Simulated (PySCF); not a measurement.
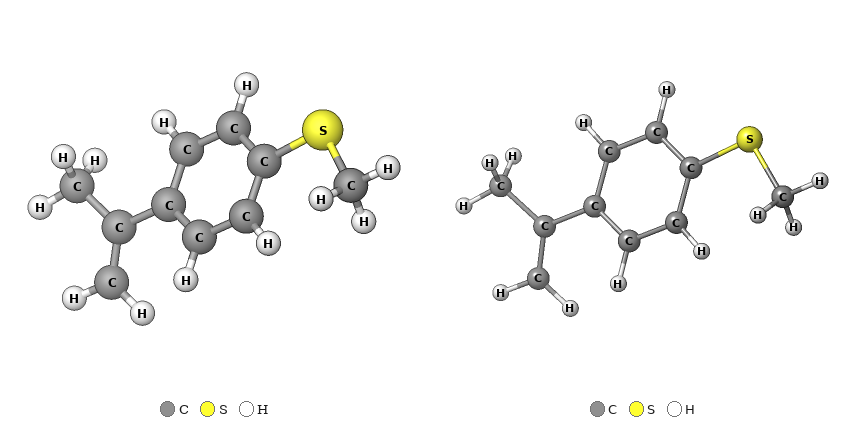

Two views of one molecule.

Which formula does it have?

C10H12S, 23 atoms: 10 carbon, 12 hydrogen and 1 sulfur.

Name some functional groups or characteristic bonds that it holds.

Among them: alkene, thioether.

Describe its rings.

Independent rings (smallest set): 1 of 6 members, 1 of them aromatic.

Give a SMILES string for it.

C=C(C)c1ccc(SC)cc1

The parts below concern this one geometry. Atoms keep their numbers from picture to picture. Computed geometry: PBE0-D3(BJ)/def2-SVP optimisation. No frequency run is at hand to confirm it as a minimum.

Symmetry

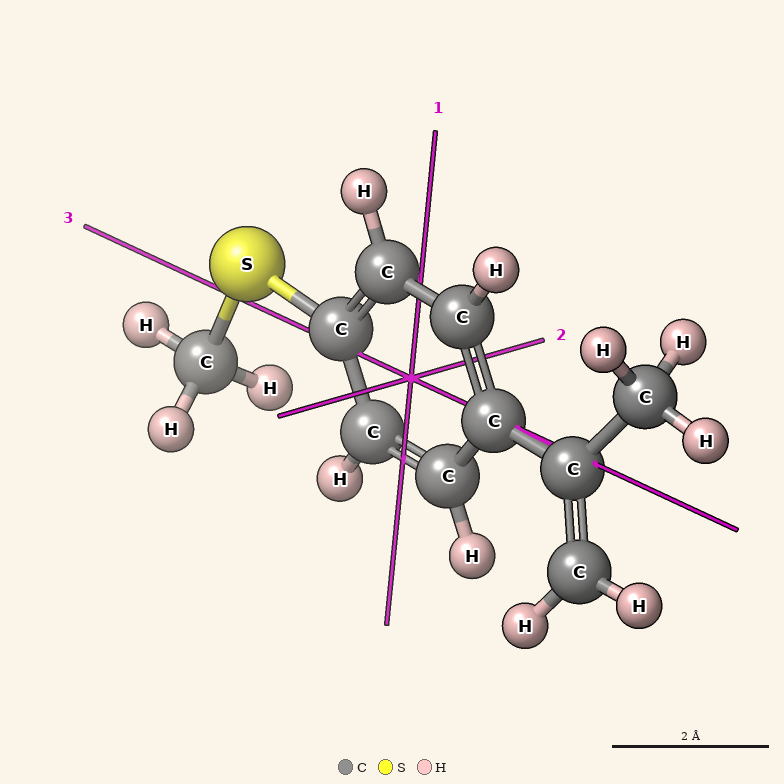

The three principal axes of inertia are drawn and numbered. Atoms fade into the background with distance from the viewer. No frequency run is at hand to confirm it as a minimum. Masses are those of the most abundant isotopes; constants are for the rigid equilibrium geometry.

Which line is the a axis (least moment of inertia), which b and which c?

a is line 3, b is line 1, c is line 2; the moments are 174, 1117, 1275 u Å².

Classify the rotor and give the rotational constants (MHz).

An asymmetric top (C1): A = 2902, B = 452, C = 397 MHz. Ray's parameter κ is −0.96, close to the prolate limit.

Electronic properties

No frequency run is at hand to confirm it as a minimum. Level of theory: PBE0/pcSseg-1 in water (IEF-PCM) (PySCF 2.14.0).

Estimate the HOMO energy (Kohn–Sham orbital).

−6.00 eV.

Estimate the LUMO energy (Kohn–Sham orbital).

−1.00 eV.

Estimate the dipole moment.

1.52 D.

NMR shielding

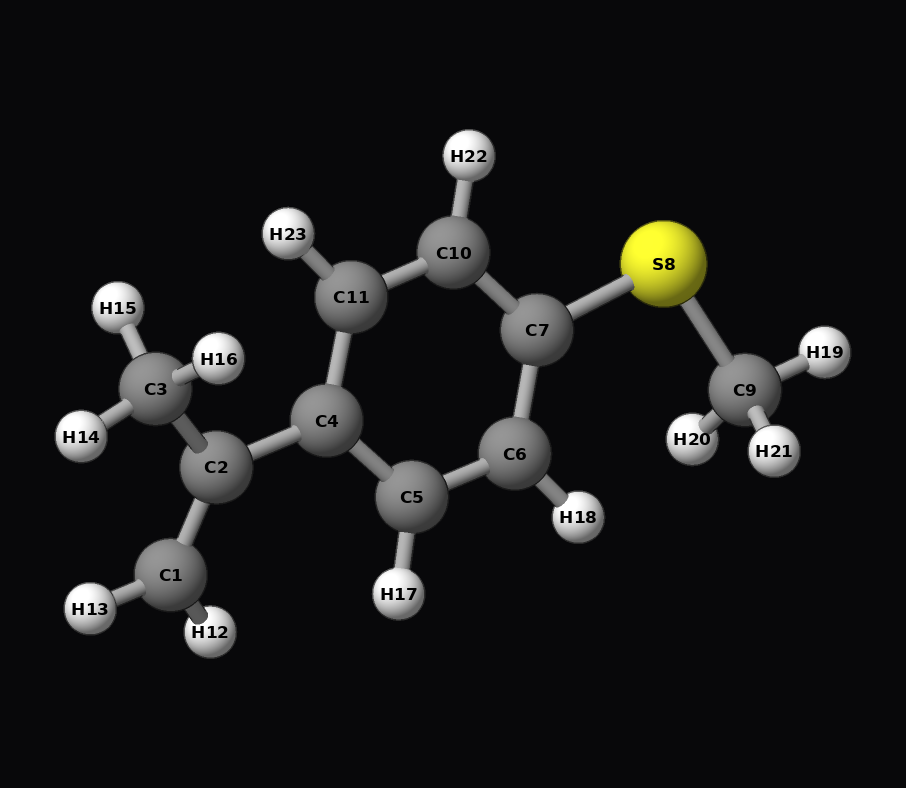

No frequency run is at hand to confirm it as a minimum. Properties computed with GIAO PBE0/pcSseg-1 NMR shielding, non-relativistic, IEF-PCM methanol (PySCF 2.14.0). Principal shieldings σ11 ≤ σ22 ≤ σ33, span Ω = σ33 − σ11, skew κ = 3(σiso − σ22)/Ω.

Give the shielding tensors of the C atoms.

```
atom    σ11    σ22    σ33   σiso      Ω      κ
  C1  −32.4   81.0  150.5   66.4  182.9  −0.24
  C2  −87.0   31.7  154.1   32.9  241.1   0.02
  C3  146.0  155.6  182.6  161.4   36.7   0.48
  C4  −43.7    7.8  169.2   44.4  212.9   0.52
  C5  −51.1   38.5  170.5   52.6  221.6   0.19
  C6  −45.9   43.9  177.2   58.4  223.1   0.19
  C7  −50.3    9.8  153.5   37.7  203.8   0.41
  C9  160.9  161.6  182.3  168.2   21.4   0.94
 C10  −49.5   47.6  163.5   53.9  213.1   0.09
 C11  −47.8   35.5  173.5   53.8  221.4   0.25
```

Shieldings and span in ppm.

Quadrupole coupling

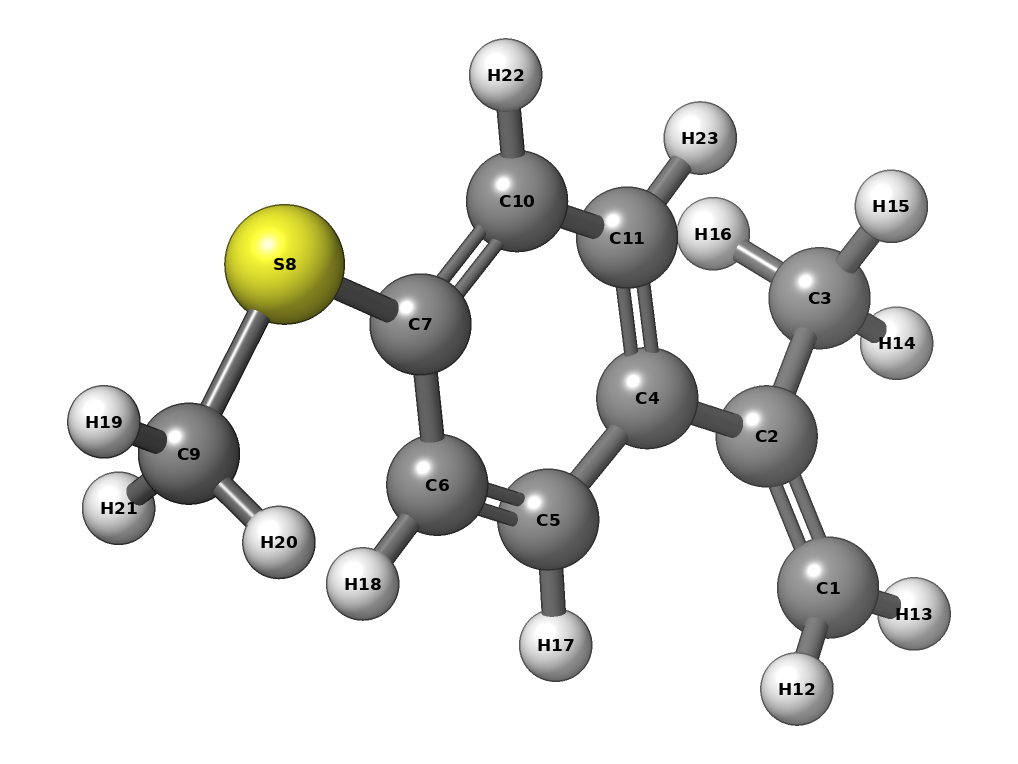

No frequency run is at hand to confirm it as a minimum. Electric field gradients from the ground-state density, PBE0/pcSseg-1 in methanol (IEF-PCM) (PySCF 2.14.0), non-relativistic apart from any core potentials.

Give the largest field-gradient component, the quadrupole coupling constant and the asymmetry for 33S at S8 (Q = −67.81 mb), 2H at H12 (Q = 2.86 mb), 2H at H13 (Q = 2.86 mb).

```csv
atom,V_zz (a.u.),e²qQ/h (MHz),η
S8,−2.664,42.4,0.76
H12,0.307,0.207,0.07
H13,0.306,0.206,0.07
```

Ring current

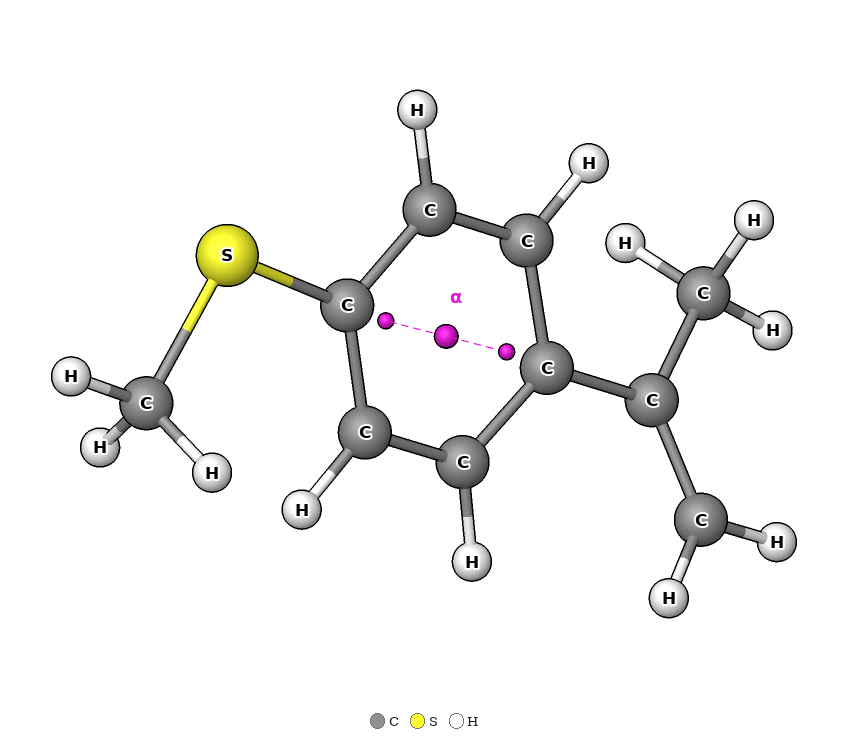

The small points mark where nucleus-independent chemical shifts (NICS) were computed: at the centre of each lettered ring and 1 Å above and below it. No frequency run is at hand to confirm it as a minimum. Method: GIAO PBE0/pcSseg-1 NMR shielding, non-relativistic, IEF-PCM methanol (PySCF 2.14.0).

Give NICS(0), NICS(1) and the out-of-plane component NICS(1)zz for each ring (means of the two sides).

```
ring  members  NICS(0)  NICS(1)  NICS(1)zz
   α       C6     −7.4    −10.4      −24.5
```

Values in ppm.

What do the values say about the ring currents?

Ring α: diatropic, as in an aromatic ring. NICS is one index among several.

Wall times with 23 atoms in the input: PBE0/pcSseg-1 NMR shielding (2 runs), 78 to 94 s each; PBE0-D3(BJ)/def2-SVP geometry optimisation, 5.8 min. They ran on one thread (processor not recorded). This isn't a like-for-like benchmark.
